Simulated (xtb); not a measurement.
**Frequency calculation of C$_{2}$H$_{4}$F$_{2}$**

- system: C$_{2}$H$_{4}$F$_{2}$
- method: GFN2-xTB (xtb 6.7.1 later snapshot)

The geometry was optimised with GFN2-xTB.

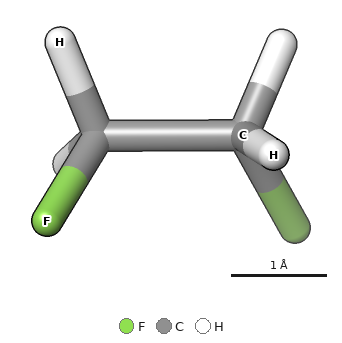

Fig. 1: The structure as given in the input (stick view, seen on its broad side). Bond lengths as drawn: C–C 1.52 Å, C–F 1.37 Å and C–H 1.09 Å.

**The input (start.xyz)**
```
8
C2H4F2
F     -1.216750     0.783074     1.003741
C     -0.116042     0.729921     0.189291
C      0.221612    -0.709274    -0.172961
F     -0.493138    -1.117610    -1.268428
H     -0.350021     1.309882    -0.708623
H      0.707629     1.189830     0.743401
H      1.279680    -0.801003    -0.435760
H     -0.032969    -1.384829     0.649340
```

**File input.inp**
```
$symmetry
   desy=0.05
$end
```

Launch command:
```bash
xtb start.xyz --input input.inp --hess -c 0 --parallel 1 > start.out
```

**Log**
```
* xtb version 6.7.1
   ID    Z sym.   atoms
    1    9 F      1, 4
    2    6 C      2, 3
    3    1 H      5-8

           -------------------------------------------------
          |                Calculation Setup                |
           -------------------------------------------------

          program call               : xtb start.xyz --input input.inp --hess -c 0 --parallel 1
          coordinate file            : start.xyz
          omp threads                :                     1

           -------------------------------------------------
          |                 G F N 2 - x T B                 |
           -------------------------------------------------

      * Hamiltonian:
        H0-scaling (s, p, d)           1.850000    2.230000    2.230000
        zeta-weighting                 0.500000
      * Dispersion:
        s8                             2.700000
        a1                             0.520000
        a2                             5.000000
        s9                             5.000000
      * Repulsion:
        kExp                           1.500000    1.000000
        rExp                           1.000000
      * Coulomb:
        alpha                          2.000000
        third order                    shell-resolved
        anisotropic                    true
        a3                             3.000000
        a5                             4.000000
        cn-shift                       1.200000
        cn-exp                         4.000000
        max-rad                        5.000000

          ...................................................
          :                      SETUP                      :
          :.................................................:
          :  # basis functions                  20          :
          :  # atomic orbitals                  20          :
          :  # shells                           12          :
          :  # electrons                        26          :
          :  max. iterations                   250          :
          :  Hamiltonian                  GFN2-xTB          :
          :  restarted?                      false          :
          :  GBSA solvation                  false          :
          :  PC potential                    false          :
          :  electronic temp.          300.0000000     K    :
          :  accuracy                    1.0000000          :
          :  -> integral cutoff          0.2500000E+02      :
          :  -> integral neglect         0.1000000E-07      :
          :  -> SCF convergence          0.1000000E-05 Eh   :
          :  -> wf. convergence          0.1000000E-03 e    :
          :  Broyden damping             0.4000000          :
          :  net charge                          0          :
          :  unpaired electrons                  0          :
          ...................................................

 iter      E             dE          RMSdq      gap      omega  full diag
   1    -15.8445581 -0.158446E+02  0.432E+00   13.42       0.0  T
   2    -15.8725373 -0.279792E-01  0.219E+00   12.97       1.0  T
   3    -15.8730890 -0.551742E-03  0.948E-01   13.10       1.0  T
   4    -15.8732262 -0.137206E-03  0.106E-01   13.14       1.0  T
   5    -15.8732276 -0.133312E-05  0.188E-02   13.14       1.9  T
   6    -15.8732278 -0.171607E-06  0.460E-03   13.14       7.7  T
   7    -15.8732278 -0.363191E-08  0.283E-04   13.14     124.8  T
   8    -15.8732278 -0.983160E-10  0.106E-04   13.14     333.5  T

   *** convergence criteria satisfied after 8 iterations ***

         #    Occupation            Energy/Eh            Energy/eV
      -------------------------------------------------------------
         1        2.0000           -0.8222155             -22.3736
       ...           ...                  ...                  ...
         7        2.0000           -0.5622964             -15.3009
         8        2.0000           -0.5403817             -14.7045
         9        2.0000           -0.5387405             -14.6599
        10        2.0000           -0.4990741             -13.5805
        11        2.0000           -0.4697759             -12.7833
        12        2.0000           -0.4694020             -12.7731
        13        2.0000           -0.4612472             -12.5512 (HOMO)
        14                          0.0216779               0.5899 (LUMO)
        15                          0.0278053               0.7566
        16                          0.0738141               2.0086
        17                          0.1184181               3.2223
        18                          0.1359456               3.6993
       ...                                ...                  ...
        20                          0.2119155               5.7665
      -------------------------------------------------------------
                  HL-Gap            0.4829251 Eh           13.1411 eV
             Fermi-level           -0.2197846 Eh           -5.9806 eV

 SCC (total)                   0 d,  0 h,  0 min,  0.002 sec
 SCC setup                      ...        0 min,  0.000 sec (  2.620%)
 Dispersion                     ...        0 min,  0.000 sec (  1.150%)
 classical contributions        ...        0 min,  0.000 sec (  0.237%)
 integral evaluation            ...        0 min,  0.000 sec ( 12.346%)
 iterations                     ...        0 min,  0.001 sec ( 54.834%)
 molecular gradient             ...        0 min,  0.000 sec ( 24.316%)
 printout                       ...        0 min,  0.000 sec (  4.095%)

         :::::::::::::::::::::::::::::::::::::::::::::::::::::
         ::                     SUMMARY                     ::
         :::::::::::::::::::::::::::::::::::::::::::::::::::::
         :: total energy             -15.777578175906 Eh    ::
         :: gradient norm              0.000042823796 Eh/a0 ::
         :: HOMO-LUMO gap             13.141060870319 eV    ::
         ::.................................................::
         :: SCC energy               -15.873227403015 Eh    ::
         :: -> isotropic ES            0.027695577356 Eh    ::
         :: -> anisotropic ES          0.000550581820 Eh    ::
         :: -> anisotropic XC         -0.007154547796 Eh    ::
         :: -> dispersion             -0.002435638765 Eh    ::
         :: repulsion energy           0.095649227109 Eh    ::
         :: add. restraining           0.000000000000 Eh    ::
         :: total charge              -0.000000000000 e     ::
         :::::::::::::::::::::::::::::::::::::::::::::::::::::

           -------------------------------------------------
          |                Numerical Hessian                |
           -------------------------------------------------
step length          :   0.00500
SCC accuracy         :   0.30000
Hessian scale factor :   1.00000
frozen atoms in %    :   0.00000    0
RMS gradient         :   0.00004
estimated CPU  time      0.00 min

writing file <hessian>, containing the non-mass-weighted Hessian matrix in atomic units (Eₕ/Bohr²).

 projected vibrational frequencies (cm⁻¹)
eigval :       -0.00    -0.00    -0.00    -0.00     0.00     0.00
eigval :       91.70   334.88   454.51   869.58   909.82  1058.20
eigval :     1066.03  1085.55  1198.01  1237.43  1304.62  1333.58
eigval :     1415.83  1420.02  2958.53  2960.82  2965.36  2975.37
           -------------------------------------------------
          |                Property Printout                |
           -------------------------------------------------

    * Orbital Energies and Occupations

         #    Occupation            Energy/Eh            Energy/eV
      -------------------------------------------------------------
         1        2.0000           -0.8222133             -22.3736
         2        2.0000           -0.8220118             -22.3681
         3        2.0000           -0.6664697             -18.1356
         4        2.0000           -0.6207339             -16.8910
         5        2.0000           -0.5766724             -15.6921
         6        2.0000           -0.5745048             -15.6331
         7        2.0000           -0.5622951             -15.3008
         8        2.0000           -0.5403806             -14.7045
         9        2.0000           -0.5387393             -14.6598
        10        2.0000           -0.4990718             -13.5804
        11        2.0000           -0.4697744             -12.7832
        12        2.0000           -0.4694005             -12.7730
        13        2.0000           -0.4612456             -12.5511 (HOMO)
        14                          0.0216784               0.5899 (LUMO)
        15                          0.0278060               0.7566
        16                          0.0738138               2.0086
        17                          0.1184179               3.2223
        18                          0.1359456               3.6993
        19                          0.2107445               5.7346
        20                          0.2119151               5.7665
      -------------------------------------------------------------
                  HL-Gap            0.4829240 Eh           13.1410 eV
             Fermi-level           -0.2197836 Eh           -5.9806 eV

     #   Z          covCN         q      C6AA      α(0)
     1   9          0.784    -0.242    11.678     4.037
     2   6          3.607     0.099    19.450     6.372
     3   6          3.607     0.099    19.450     6.372
     4   9          0.784    -0.242    11.678     4.037
     5   1          0.924     0.081     1.972     2.196
     6   1          0.924     0.063     2.170     2.304
     7   1          0.924     0.063     2.170     2.304
     8   1          0.924     0.081     1.972     2.196

 Mol. C6AA /au·bohr⁶  :        452.152110
 Mol. C8AA /au·bohr⁸  :       9051.934808
 Mol. α(0) /au        :         29.815693

Wiberg/Mayer (AO) data.
largest (>0.10) Wiberg bond orders for each atom

 ---------------------------------------------------------------------------
     #   Z sym  total        # sym  WBO       # sym  WBO       # sym  WBO
 ---------------------------------------------------------------------------
     1   9      1.008 --     2      0.947
     2   6      3.907 --     3      1.001     6      0.970     5      0.966
                             1      0.947
     3   6      3.907 --     2      1.001     7      0.970     8      0.966
                             4      0.947
     4   9      1.008 --     3      0.947
     5   1      0.993 --     2      0.966
     6   1      0.996 --     2      0.970
     7   1      0.996 --     3      0.970
     8   1      0.993 --     3      0.966
 ---------------------------------------------------------------------------

Topologies differ in total number of bonds
Writing topology from bond orders to xtbtopo.mol

molecular dipole:
                 x           y           z       tot (Debye)
 q only:        0.978       0.191       0.151
   full:        1.154       0.226       0.179       3.024
molecular quadrupole (traceless):
                xx          xy          yy          xz          yz          zz
 q only:       -0.183       0.153       1.643       0.828      -3.095      -1.460
  q+dip:       -0.438       0.162       2.524       1.172      -4.520      -2.085
   full:       -0.313       0.177       2.268       1.097      -4.146      -1.955

           -------------------------------------------------
          |               Frequency Printout                |
           -------------------------------------------------
 projected vibrational frequencies (cm⁻¹)
eigval :       -0.00    -0.00    -0.00    -0.00     0.00     0.00
eigval :       91.70   334.88   454.51   869.58   909.82  1058.20
eigval :     1066.03  1085.55  1198.01  1237.43  1304.62  1333.58
eigval :     1415.83  1420.02  2958.53  2960.82  2965.36  2975.37
 reduced masses (amu)
    1:      3.84    2:      6.93    3:      5.16    4:      9.48    5:      6.33    6:      8.04
Molecule has the following symmetry elements: (C2)
It seems to be the C2 point group
    7:      3.44    8:      3.30    9:      2.71   10:      2.34   11:      2.06   12:      2.89
   13:      3.90   14:      3.40   15:      1.09   16:      1.09   17:      1.24   18:      1.33
   19:      1.08   20:      1.08   21:      1.07   22:      1.06   23:      1.09   24:      1.07
 IR intensities (km·mol⁻¹)
    1:      8.74    2:      0.36    3:      3.36    4:      2.17    5:      1.53    6:      1.87
    7:     10.23    8:      1.03    9:     23.07   10:     18.17   11:     30.81   12:      0.07
   13:     58.84   14:     57.28   15:     16.29   16:     11.31   17:      6.73   18:      3.02
   19:      4.66   20:      1.70   21:      2.45   22:      5.42   23:     37.06   24:     24.75
 Raman intensities (Ä⁴*amu⁻¹)
    1:      0.00    2:      0.00    3:      0.00    4:      0.00    5:      0.00    6:      0.00
    7:      0.00    8:      0.00    9:      0.00   10:      0.00   11:      0.00   12:      0.00
   13:      0.00   14:      0.00   15:      0.00   16:      0.00   17:      0.00   18:      0.00
   19:      0.00   20:      0.00   21:      0.00   22:      0.00   23:      0.00   24:      0.00
 output can be read by thermo (or use thermo option).
 writing <g98.out> molden fake output.
 recommended (thermochemical) frequency scaling factor: 1.0
           -------------------------------------------------
          |             Thermodynamic Functions             |
           -------------------------------------------------

c2  symmetry found (for desy threshold:  0.50E-01) used in thermo

          ...................................................
          :                      SETUP                      :
          :.................................................:
          :  # frequencies                          18      :
          :  # imaginary freq.                       0      :
          :  linear?                             false      :
          :  only rotor calc.                    false      :
          :  symmetry                               c2      :
          :  rotational number                       2      :
          :  scaling factor                  1.0000000      :
          :  rotor cutoff                   50.0000000 cm⁻¹ :
          :  imag. cutoff                  -20.0000000 cm⁻¹ :
          :.................................................:

    mode    ω/cm⁻¹     T·S(HO)/kcal·mol⁻¹    T·S(FR)/kcal·mol⁻¹   T·S(vib)
   ------------------------------------------------------------------------
       1     91.70    -1.08033 ( 91.88%)    -0.87624 (  8.12%)    -1.06376
   ------------------------------------------------------------------------

   temp. (K)  partition function   enthalpy   heat capacity  entropy
                                   cal/mol     cal/K/mol   cal/K/mol   J/K/mol
 298.15  VIB   4.15                 1036.455      7.650      6.251
         ROT  0.223E+05              888.727      2.981     22.878
         INT  0.927E+05             1925.182     10.631     29.129
         TR   0.164E+26             1481.212      4.968     38.482
         TOT                        3406.3948    15.5986    67.6110   282.8842

       T/K    H(0)-H(T)+PV         H(T)/Eh          T*S/Eh         G(T)/Eh
   ------------------------------------------------------------------------
    298.15    0.542844E-02    0.638403E-01    0.321241E-01    0.317161E-01
   ------------------------------------------------------------------------

         :::::::::::::::::::::::::::::::::::::::::::::::::::::
         ::                  THERMODYNAMIC                  ::
         :::::::::::::::::::::::::::::::::::::::::::::::::::::
         :: total free energy         -15.745862070727 Eh   ::
         ::.................................................::
         :: total energy              -15.777578175929 Eh   ::
         :: zero point energy           0.058411817290 Eh   ::
         :: G(RRHO) w/o ZPVE           -0.026695712088 Eh   ::
         :: G(RRHO) contrib.            0.031716105202 Eh   ::
         :::::::::::::::::::::::::::::::::::::::::::::::::::::

           -------------------------------------------------
          | TOTAL ENERGY              -15.777578175929 Eh   |
          | TOTAL ENTHALPY            -15.713737922981 Eh   |
          | TOTAL FREE ENERGY         -15.745862070727 Eh   |
          | GRADIENT NORM               0.000042090981 Eh/α |
          | HOMO-LUMO GAP              13.141030649794 eV   |
           -------------------------------------------------

------------------------------------------------------------------------
------------------------------------------------------------------------
 total:
 *  cpu-time:     0 d,  0 h,  0 min,  0.061 sec
 * ratio c/w:     1.000 speedup
 SCF:
 *  cpu-time:     0 d,  0 h,  0 min,  0.002 sec
 * ratio c/w:     0.999 speedup
 analytical hessian:
 *  cpu-time:     0 d,  0 h,  0 min,  0.053 sec
 * ratio c/w:     1.000 speedup
```

**File vibspectrum**
```
$vibrational spectrum
#  mode     symmetry     wave number   IR intensity    selection rules
#                         cm**(-1)      (km*mol⁻¹)        IR
     1                      -0.00         0.00000          -
     2                      -0.00         0.00000          -
     3                      -0.00         0.00000          -
     4                      -0.00         0.00000          -
     5                       0.00         0.00000          -
     6                       0.00         0.00000          -
     7        a             91.70        10.23126         YES
     8        a            334.88         1.02660         YES
     9        a            454.51        23.07354         YES
    10        a            869.58        18.17014         YES
    11        a            909.82        30.81163         YES
    12        a           1058.20         0.06978         YES
    13        a           1066.03        58.84421         YES
    14        a           1085.55        57.28418         YES
    15        a           1198.01        16.29181         YES
    16        a           1237.43        11.31228         YES
    17        a           1304.62         6.72549         YES
    18        a           1333.58         3.02375         YES
    19        a           1415.83         4.66116         YES
    20        a           1420.02         1.69771         YES
    21        a           2958.53         2.44617         YES
    22        a           2960.82         5.42393         YES
    23        a           2965.36        37.06389         YES
    24        a           2975.37        24.75491         YES
$end
```

**Standard error**
```
normal termination of xtb
```

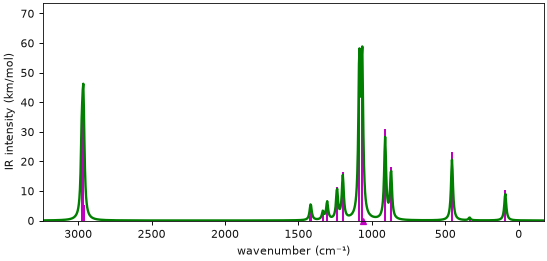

Fig. 2: Harmonic infrared spectrum, unscaled: sticks (degenerate modes added up, dark ones marked on the axis) with a Lorentzian envelope of 16 cm⁻¹ full width, scaled to the tallest stick. 18 modes from 92 to 2975 cm⁻¹, none imaginary. The strongest line is at 1066 cm⁻¹ (59 km/mol).

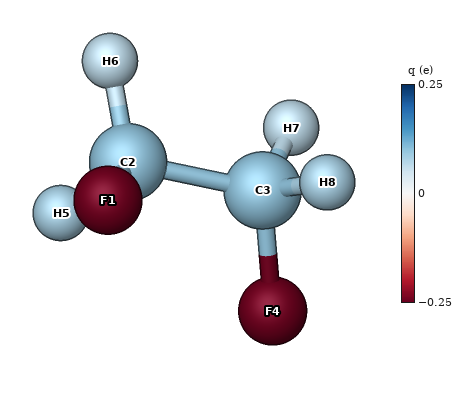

Fig. 3: Mulliken charges, as the colour of each atom (ball-and-stick view, seen at a tilt; atoms are numbered from 1 in the order of the input). By element: F −0.24, C +0.10 and H +0.06 to +0.08 e.

**Results in brief**

- outcome: converged
- electrons treated: 26
- total energy: −15.777578 hartree
- dispersion energy: −0.002436 hartree
- basis functions: 20
- HOMO: −12.55 eV
- LUMO: 0.59 eV
- zero-point energy: 0.058412 hartree
- dipole moment: 3.02 D
- wavenumbers, lowest and highest: 92 and 2975 cm⁻¹
- hardware: 1 thread of Arm Neoverse V2, 24 GiB of memory available, shared host
- peak memory: 0.073 GiB

**Remarks**

Settings chosen away from the usual ones: method = gfn2-xtb; task = frequencies; x = {"symmetry_threshold": 0.05}; geo = {"prev": "A"}.
